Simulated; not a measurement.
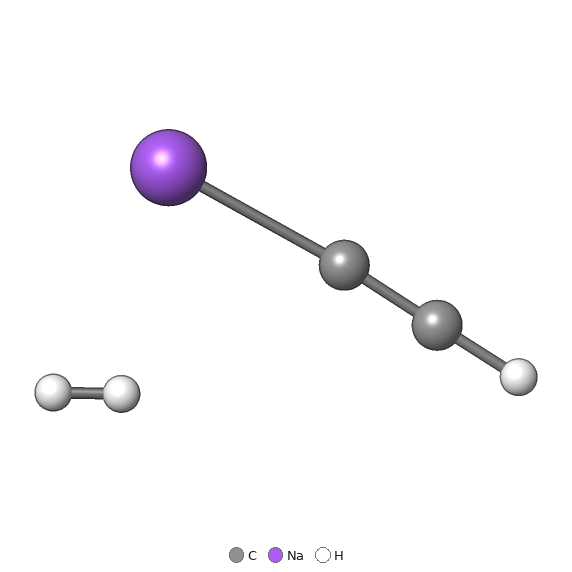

The computed structure is the end point of a PBE0-D4/def2-TZVP optimisation. No frequency run is at hand to confirm it as a minimum. Method: RKS PBE0-D4/def2-TZVPP.

Estimate the LUMO energy (Kohn–Sham orbital).

−1.33 eV.

Give the HOMO energy (Kohn–Sham orbital) at this level.

−5.89 eV.

The PBE0-D4/def2-TZVPP run behind this (6 atoms in its input) took 1.2 s on 2 threads of Arm Neoverse V2. The host was shared, so the time is rough. The program was a development build.
